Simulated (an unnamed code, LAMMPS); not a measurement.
glassy 63SiO2-9CaO-11ZnO-11SrO-6Sc2O3 (mol %): Lowdin charge (valence less population).

Method: Kohn-Sham DFT, PBE, PAW (set soft_2), plane waves (unnamed code). Run with cutoff 420 eV, 1×1×1 k-mesh, fixed occupations. One k-point samples the zone, so gaps and level spacings can miss the band edges. Only the Γ point is sampled, in a cell whose shortest periodic width is 11 Å.

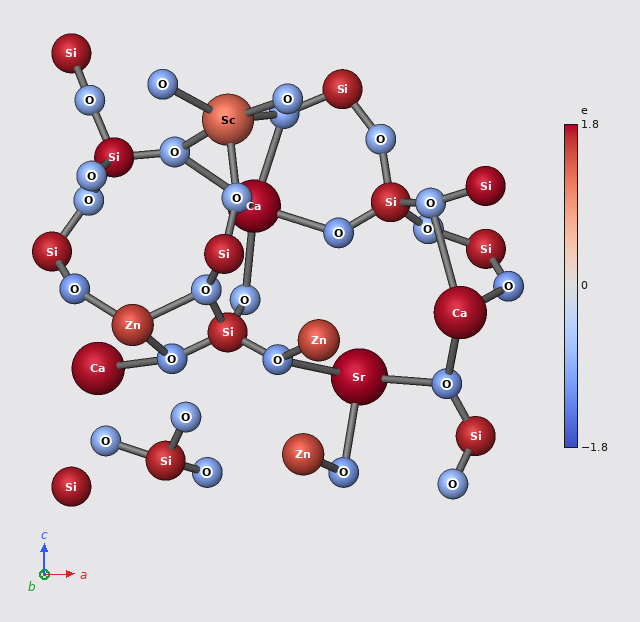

Atoms coloured by Lowdin charge (valence less population). Drawn is a slice 4 Å thick, seen along the normal of the ac plane. Bonds to atoms that aren't drawn are left out.

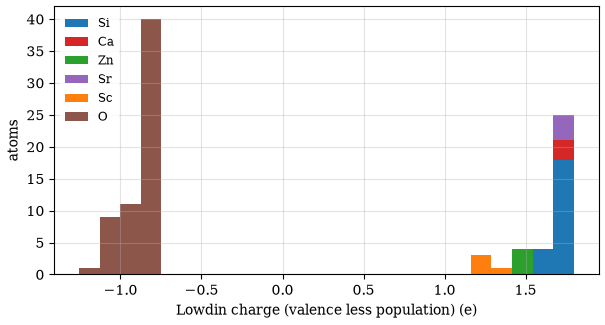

Lowdin charge (valence less population) as a stacked histogram.

**Question.** What are the main numbers here, and why do they look so?

Of the Lowdin charge (valence less population) by atom, the largest in size is 1.80 e, on Sr32; means by element: Si 1.71, Ca 1.76, Zn 1.48, Sr 1.78, Sc 1.28. Electrons move towards the most electronegative element, O, which turns negative.

These charges lack the spilled electrons, 0.075 e an atom on average. Lowdin charge (valence less population) by element, in e:

| element | atoms | mean | spread (r.m.s.) | least | largest |
| --- | --- | --- | --- | --- | --- |
| Si | 22 | 1.71 | 0.04 | 1.65 | 1.78 |
| Ca | 3 | 1.76 | 0.01 | 1.75 | 1.77 |
| Zn | 4 | 1.48 | 0.02 | 1.46 | 1.51 |
| Sr | 4 | 1.78 | 0.01 | 1.77 | 1.80 |
| Sc | 4 | 1.28 | 0.03 | 1.26 | 1.32 |
| O | 61 | -0.88 | 0.10 | -1.26 | -0.77 |

The atoms farthest from the mean of their element:

| atom | x, y, z (Å) | Lowdin charge (valence less population) (e) |
| --- | --- | --- |
| O38 | 6.58, 2.75, 2.41 | -1.26 |
| O84 | 5.36, 10.35, 0.84 | -1.05 |
| O39 | 0.29, 5.75, 5.36 | -1.04 |
| O94 | 3.51, 0.70, 10.92 | -1.04 |
| O97 | 5.52, 8.02, 2.81 | -1.04 |
| O65 | 9.72, 5.01, 2.95 | -1.03 |
| O53 | 1.62, 8.29, 0.85 | -1.02 |
| O59 | 7.14, 5.68, 0.64 | -1.01 |

Measured cost of this study's runs, whether or not they are used above (Sr4Ca3Sc4Zn4Si22O61, 98 atoms), on shared hosts:

| program | run | level | k-mesh | cutoff | hardware | runs | wall time |
| --- | --- | --- | --- | --- | --- | --- | --- |
| unnamed code | SCF and DOS | PBE | 1×1×1 | 420 eV | 4 threads of Arm Neoverse V2 | 1 | 25 s |
| unnamed code | SCF | PBE, low-accuracy support functions | 1×1×1 | 420 eV | 4 threads of Arm Neoverse V2 | 1 | 2 min |
| unnamed code | SCF | PBE, medium-accuracy support functions | 1×1×1 | 464 eV | 4 threads of Arm Neoverse V2 | 1 | 3.3 min |
| unnamed code | SCF (altered settings) | PBE, medium-accuracy support functions | 1×1×1 | 464 eV | 4 threads of Arm Neoverse V2 | 2 | 75 s to 1.9 min each |
| unnamed code | SCF and DOS | LDA | 1×1×1 | 550 eV | 4 threads of Arm Neoverse V2 | 1 | 34 s |

[Hosts, paths, dates, database ids (printed as entryN), source tags and the programs' standing remarks are cut or masked in the printed files.]
